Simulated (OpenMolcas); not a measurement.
C2H9NSi (SMILES CN(C)[SiH3]): methods side by side

C2H9NSi: 13 atoms, total charge 0, spin state singlet. SMILES: `CN(C)[SiH3]`. The coordinates come from a PBE0-D4/def2-TZVP relaxation.

Quantity: the dipole moment, in D. The values are calculated.

```tsv
level	kind	program	value (D)	CPU time
HF/6-31G* (spherical functions)	Hartree–Fock	OpenMolcas	0.95	16 s
SVWN5/6-31G* (spherical functions)	LDA	OpenMolcas	0.98	56 s
BLYP/6-31G* (spherical functions)	GGA	OpenMolcas	0.95	52 s
PBE/6-31G* (spherical functions)	GGA	OpenMolcas	0.98	58 s
TPSS/6-31G* (spherical functions)	meta-GGA	OpenMolcas	1.02	64 s
BHLYP/6-31G* (spherical functions)	global hybrid	OpenMolcas	0.93	49 s
PBE0/6-31G* (spherical functions)	global hybrid	OpenMolcas	0.97	51 s
B3LYP/6-31G* (Cartesian functions)	global hybrid	OpenMolcas	0.94	51 s
```

The values span 0.93 to 1.02 D. Magnitudes only. CPU times are rough (shared hosts).

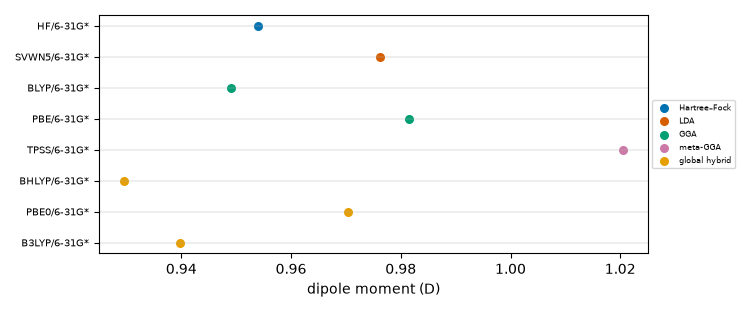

The values of the table, level by level.

Hardware for the timed runs behind this: one thread of AMD EPYC 7R43 (Zen 3). The machines were shared with other jobs.
